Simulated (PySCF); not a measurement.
# C3H7NO2: the cost of one run

Programs: PySCF 2.14.0, with density-fitted response routines of our own. Each step states its level of theory. These are calculated values for one molecule in the gas phase, unless marked as measured. Atoms are numbered from 0 throughout.

**1. Starting geometry**

13 atoms, charge 0, multiplicity 1; geometry from: GFN2-xTB. The atoms were then displaced at random by about 0.01 Å, so the start is not that level's minimum.

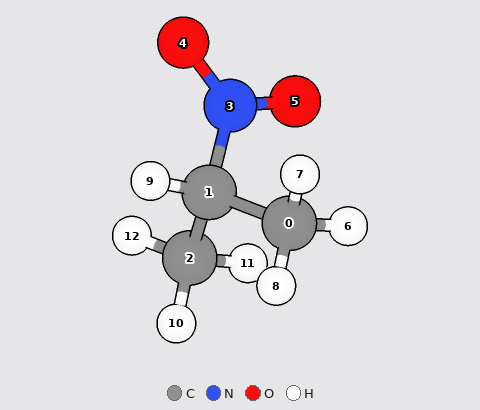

As it starts; carbon grey, nitrogen blue, oxygen red, hydrogen white, atoms numbered.

**2. Geometry optimisation at PBE0-D3(BJ)/def2-SVP**

The job: settings as JSON, then the geometry in Å.

```
{"job": {"xc": "PBE0", "basis": "def2-SVP", "d3": "d3bj", "grid": 1, "shake": 0.01, "kind": "geom"}, "charge": 0, "multiplicity": 1}
C     -0.907230    -1.069010     0.025040
C     -0.173490     0.220980    -0.345860
C      1.315660    -0.013030    -0.414870
N     -0.396900     1.240190     0.708910
O     -0.965520     2.259620     0.361820
O     -0.096990     0.968620     1.835150
H     -0.598560    -1.398900     0.998920
H     -1.984020    -0.854430     0.041300
H     -0.728050    -1.811710    -0.695250
H     -0.543350     0.651310    -1.268550
H      1.549370    -0.777200    -1.137430
H      1.701930    -0.345000     0.570600
H      1.832960     0.911690    -0.690100
```

On the command line:

```sh
OMP_NUM_THREADS=1 python probes_run.py task.json out
```

This one command runs all jobs of the session in turn.

Q: Estimate the wall time and peak memory of this first job on 1 thread of Arm Neoverse V1, shared host.

About 49 s, with a peak of 0.5 GiB.
